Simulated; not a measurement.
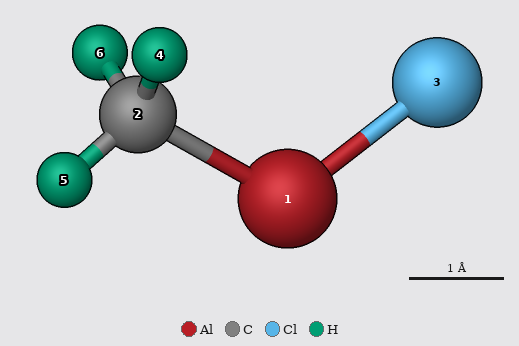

Figure 1. The starting structure (ball-and-stick view, seen at a tilt; atoms are numbered from 1 in the order of the input). Sticks mark near contacts.

## Run report: CH3AlCl, geometry relaxation

System: CH3AlCl, multiplicity 2.
Method: B3LYP/def2-SVP, UKS.

Figures and captions count atoms from 1; the log counts them from 0 in places.

## Output
```
The last accepted step is kept in runs//last_step.txt (removed where the run ends without a failure and the disk answers)
Functional definition: B3LYP
  name "B3LYP"
  parameter a0 = 0.2
  parameter ax = 0.72
  parameter ac = 0.81
  exchange = (1 - a0 - ax)*slater_x + ax*b88_x + a0*exact_x
  correlation = (1 - ac)*vwn_rpa_c + ac*lyp_c
667 factors; integrals over basis functions are off by at most 2.6e-4 eV
mean field evaluation 1: about -20194.0201 eV, gradient 3.6e1 eV
mean field evaluation 2: about -20186.7642 eV, gradient 4.6e1 eV
mean field evaluation 4: about -20200.5633 eV, gradient 2.3e0 eV
mean field evaluation 8: about -20200.5971 eV, gradient 1.3e-1 eV
mean field evaluation 16: about -20200.5973 eV, gradient 3.2e-5 eV
mean field -20200.59726131 eV, -742.3582568967 hartree, gradient 3.2e-5 eV, S^2 0.751819; 0 other end points of the search recorded, 0 dependent functions left out
the calculation of the forces begins
reference -20200.59747668 eV, -742.3582648112 hartree; 20, 19 occupied and 45, 46 virtual orbitals, 667 factors
relax step   1: F+E_penalty+E_count = -20200.59726131 eV  Δ(F+E_penalty+E_count) = +0.000e0 eV  max|allowed force component| = 3.176e-1 eV/Å  Δτ_max = 0.0000 Å  (28 SCF iters, accepted)
these checks for a lower state are left out or cut short: starts, cluster_reference, orbital_swaps, neighbouring_geometries, increment
667 factors; integrals over basis functions are off by at most 2.7e-4 eV
mean field -20200.61599971 eV, -742.3589455202 hartree, gradient 5.6e-5 eV, S^2 0.751954; 0 other end points of the search recorded, 0 dependent functions left out
the calculation of the forces begins
reference -20200.61621625 eV, -742.3589534777 hartree; 20, 19 occupied and 45, 46 virtual orbitals, 667 factors
relax step   2: F+E_penalty+E_count = -20200.61599971 eV  Δ(F+E_penalty+E_count) = -1.874e-2 eV  max|allowed force component| = 1.778e-1 eV/Å  Δτ_max = 0.0400 Å  (28 SCF iters, accepted)
these checks for a lower state are left out or cut short: starts, cluster_reference, orbital_swaps, neighbouring_geometries, increment
667 factors; integrals over basis functions are off by at most 2.8e-4 eV
mean field -20200.61883228 eV, -742.3590496150 hartree, gradient 2.5e-5 eV, S^2 0.752064; 0 other end points of the search recorded, 0 dependent functions left out
the calculation of the forces begins
reference -20200.61904899 eV, -742.3590575792 hartree; 20, 19 occupied and 45, 46 virtual orbitals, 667 factors
relax step   3: F+E_penalty+E_count = -20200.61883228 eV  Δ(F+E_penalty+E_count) = -2.833e-3 eV  max|allowed force component| = 4.513e-2 eV/Å  Δτ_max = 0.0098 Å  (26 SCF iters, accepted)
these checks for a lower state are left out or cut short: starts, cluster_reference, orbital_swaps, neighbouring_geometries, increment
667 factors; integrals over basis functions are off by at most 2.8e-4 eV
mean field evaluation 32: about -20200.6189 eV, gradient 4.8e-5 eV
mean field -20200.61889804 eV, -742.3590520316 hartree, gradient 4.8e-5 eV, S^2 0.752082; 0 other end points of the search recorded, 0 dependent functions left out
the calculation of the forces begins
reference -20200.61911475 eV, -742.3590599957 hartree; 20, 19 occupied and 45, 46 virtual orbitals, 667 factors
relax step   4: F+E_penalty+E_count = -20200.61889804 eV  Δ(F+E_penalty+E_count) = -6.576e-5 eV  max|allowed force component| = 7.534e-3 eV/Å  Δτ_max = 0.0013 Å  (22 SCF iters, accepted)
```

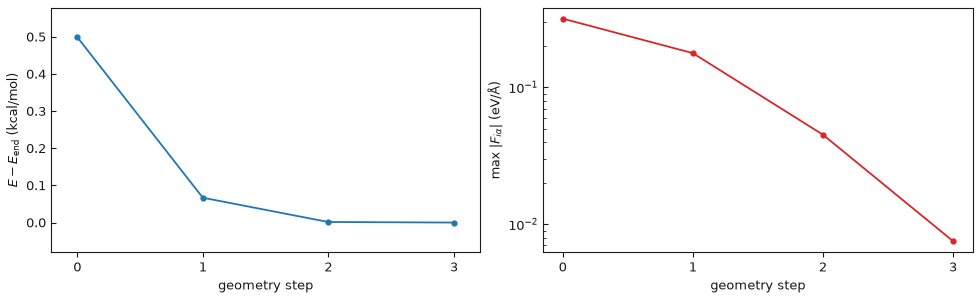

Figure 2. Progress of the relaxation, step by step (the first geometry is step 0 here and step 1 in the log).

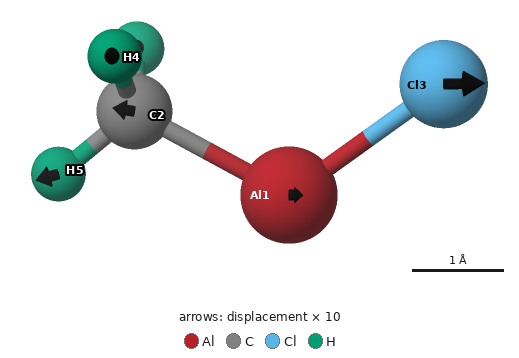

Figure 3. The starting structure with the displacements as black arrows, magnified 10 times (ball-and-stick view, seen on its broad side). The two geometries are laid on each other by the best rigid fit. After 3 geometry steps the energy has fallen by 0.50 kcal/mol. The largest force component goes from 0.32 to 0.0075 eV/Å. The atom that moves furthest after the best rigid fit is Cl3 (0.047 Å). Largest moves by element: Cl 0.047 Å, H 0.027 Å, C 0.025 Å, Al 0.016 Å. Among the contacts that change: Al1–C2 1.942 → 1.980 Å, Al1–Cl3 2.114 → 2.139 Å, C2–H4 1.095 → 1.104 Å. (Atoms are counted from 1 in the order of the input.)

```
667 factors; integrals over basis functions are off by at most 2.8e-4 eV
mean field -20200.61889804 eV, -742.3590520316 hartree, gradient 4.8e-5 eV, S^2 0.752082; 1 other end points of the search recorded, 0 dependent functions left out
the calculation of the forces begins
reference -20200.61911475 eV, -742.3590599957 hartree; 20, 19 occupied and 45, 46 virtual orbitals, 667 factors
Total energy: -20200.61911475 eV, -742.3590599957 hartree
Atom 0 at    -0.261055    -0.450195    -0.335296 Å, force    -0.001032     0.000412    -0.001655 eV/Å
Atom 1 at     0.755880    -0.930290     1.294290 Å, force     0.004712    -0.002011     0.007534 eV/Å
Atom 2 at    -1.137597    -2.050387    -1.452501 Å, force     0.001415     0.000402     0.002116 eV/Å
Atom 3 at     0.092288    -1.469504     1.993125 Å, force     0.000767     0.001636    -0.004173 eV/Å
Atom 4 at     1.172352    -0.050299     1.807864 Å, force    -0.001972    -0.002514    -0.002671 eV/Å
Atom 5 at     1.583733    -1.608325     1.021518 Å, force    -0.003890     0.002075    -0.001151 eV/Å
Dipole moment:     0.188204     0.223957     0.256949 e Å
```

## Trajectory as extended XYZ (Å, eV, eV/Å), 4 frames, from step=1 to step=4
```
6
Properties=species:S:1:pos:R:3:forces:R:3 step=1 energy=-20200.59726
Al   -0.2523   -0.4466   -0.3224   -0.0911   0.3176  -0.1850
C     0.7422   -0.9322    1.2735    0.1747   0.0316   0.2688
Cl   -1.1123   -2.0382   -1.4154   -0.1765  -0.2733  -0.2320
H     0.1024   -1.4712    1.9793   -0.2831  -0.1319   0.1826
H     1.1587   -0.0633    1.7888    0.1125   0.2403   0.1380
H     1.5669   -1.6075    1.0252    0.2634  -0.1843  -0.1723
6
Properties=species:S:1:pos:R:3:forces:R:3 step=2 energy=-20200.61600
Al   -0.2567   -0.4567   -0.3277   -0.0826   0.1325  -0.1456
C     0.7516   -0.9275    1.2872    0.1095  -0.0569   0.1778
Cl   -1.1342   -2.0467   -1.4478   -0.0292  -0.0646  -0.0357
H     0.0954   -1.4680    1.9888   -0.0676  -0.0313   0.0394
H     1.1708   -0.0541    1.8061    0.0107   0.0638   0.0071
H     1.5787   -1.6061    1.0225    0.0592  -0.0435  -0.0429
6
Properties=species:S:1:pos:R:3:forces:R:3 step=3 energy=-20200.61883
Al   -0.2606   -0.4508   -0.3345   -0.0145   0.0042  -0.0228
C     0.7552   -0.9302    1.2932    0.0272  -0.0227   0.0451
Cl   -1.1379   -2.0497   -1.4531    0.0021   0.0013   0.0031
H     0.0930   -1.4696    1.9940    0.0042   0.0091  -0.0162
H     1.1717   -0.0502    1.8069   -0.0040  -0.0028  -0.0057
H     1.5842   -1.6084    1.0225   -0.0152   0.0109  -0.0035
6
Properties=species:S:1:pos:R:3:forces:R:3 step=4 energy=-20200.61890
Al   -0.2611   -0.4502   -0.3353   -0.0010   0.0004  -0.0017
C     0.7559   -0.9303    1.2943    0.0047  -0.0020   0.0075
Cl   -1.1376   -2.0504   -1.4525    0.0014   0.0004   0.0021
H     0.0923   -1.4695    1.9931    0.0008   0.0016  -0.0042
H     1.1724   -0.0503    1.8079   -0.0020  -0.0025  -0.0027
H     1.5837   -1.6083    1.0215   -0.0039   0.0021  -0.0012
```

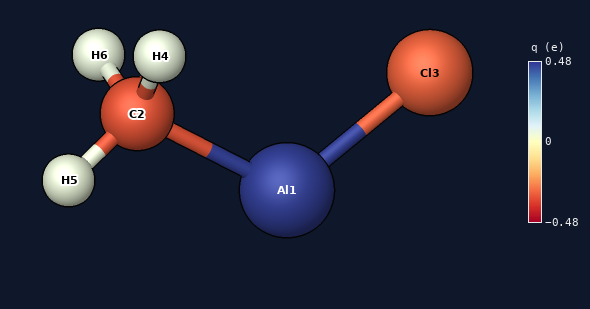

Figure 4. Mulliken charges, as the colour of each atom (ball-and-stick view, seen at a tilt; atoms are numbered from 1 in the order of the input). By element: Al +0.46, C −0.32, Cl −0.30 and H +0.05 e.

The run was set up as follows.

## Input
```yaml
crystal:
  periodic: [false, false, false]
  atoms:
    - {symbol: Al, position_ang: [-0.252300, -0.446600, -0.322400]}
    - {symbol: C, position_ang: [0.742200, -0.932200, 1.273500]}
    - {symbol: Cl, position_ang: [-1.112300, -2.038200, -1.415400]}
    - {symbol: H, position_ang: [0.102400, -1.471200, 1.979300]}
    - {symbol: H, position_ang: [1.158700, -0.063300, 1.788800]}
    - {symbol: H, position_ang: [1.566900, -1.607500, 1.025200]}
basis:
  gaussian: {orbitals: def2-SVP}
magnetization: {spin_polarized: true, initial_magnetization: 1}
hamiltonian: {xc: {name: B3LYP}}
relax: {}
```

Command:
```bash
dft run run.yaml --threads 1 --pin off --max-ram 3480MiB --events-out events.jsonl --progress --plain --runs-dir runs
```

## Key numbers

```tsv
quantity	value
outcome	converged
total energy	−742.359060 hartree
basis functions	65
largest force	0.009 eV/Å
⟨S²⟩	0.752
SCF solution under orbital rotations	stable
dipole moment	1.87 D
hardware	1 thread of Arm Neoverse V2, 24 GiB of memory available, shared host
wall time	14 s
peak memory	0.15 GiB
```
